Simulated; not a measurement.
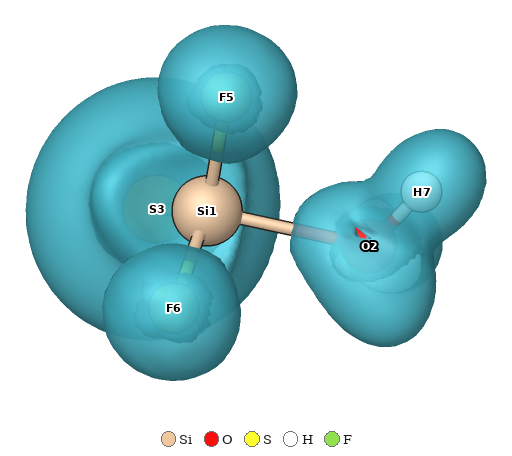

The picture shows: F2H2OSSi. Isosurface of the electron localisation function at 0.75 (cyan), seen from one side. Only the valence region is drawn (cores and ρ < 0.01 e/Å³ removed).

The product side of a reaction path; geometry: PBE0-D4/def2-TZVP.

All numbers below come from RKS PBE0-D4/def2-TZVPP.

```xyz
7

Si   -0.5339   -0.5616   -0.2183
O     0.7173    0.6204    0.5749
S     0.5134   -1.5529   -1.5249
H     1.5132    0.4835    0.0318
F    -1.5645    0.6018   -0.5645
F    -1.1170   -1.1478    1.1295
H     0.4716    1.5566    0.5714
```

Question: Identify the bonds, lone pairs and shells in this picture.

Answer: At this value the surface marks out one region on S in which the atom's valence shell and bonds are merged, two regions wrapped around F (its lone pairs, merged into a ring or cap) and one joined region spread over several atoms (H, O), in which their bonds and any lone pairs are merged.

Values along some short contacts:
Si–F (1.58 Å): the ELF peaks at about 0.85 in the valence shell of F, 0.6 Å from its nucleus, and is about 0.50 at the midpoint. Si–O (1.90 Å): the ELF peaks at about 0.90 between the atoms; a polar covalent bond.

The PBE0-D4/def2-TZVPP run behind this (7 atoms in its input) took 2 s of wall time on 4 threads of Arm Neoverse V2. Launch command: `dft run in.yaml --threads 4 --pin off --events-out ev --progress --plain --max-ram 9574MiB`. The host was shared, and the program was a development build.
